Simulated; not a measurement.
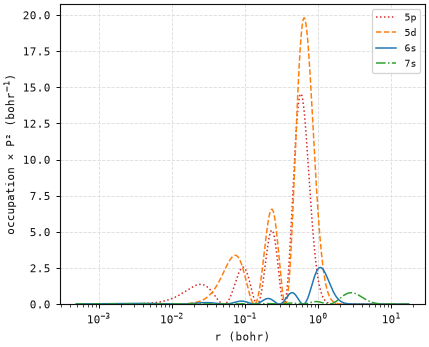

System: atomic lawrencium (Lr), configuration [Rn] 5f14 7s2 7p1. Method: scalar-relativistic Kohn-Sham, PBE, spin-unpolarised, spherical densities, point nucleus; computed with the in-house radial solver.

The plot shows the radial probability densities P² of 5p, 6s, 7s and 5d, each times its occupation.

**Read the plot.**

5p: outer maximum at 0.579 bohr, ⟨r⟩ = 0.610 bohr, 3 nodes, eigenvalue −321.9 eV; 5d: outer maximum at 0.643 bohr, ⟨r⟩ = 0.702 bohr, 2 nodes, eigenvalue −160.6 eV; 6s: outer maximum at 1.07 bohr, ⟨r⟩ = 1.17 bohr, 5 nodes, eigenvalue −73.7 eV; 7s: outer maximum at 2.82 bohr, ⟨r⟩ = 3.33 bohr, 6 nodes, eigenvalue −6.57 eV.

The run behind this needed 0.21 s of wall time on one thread (processor not recorded).
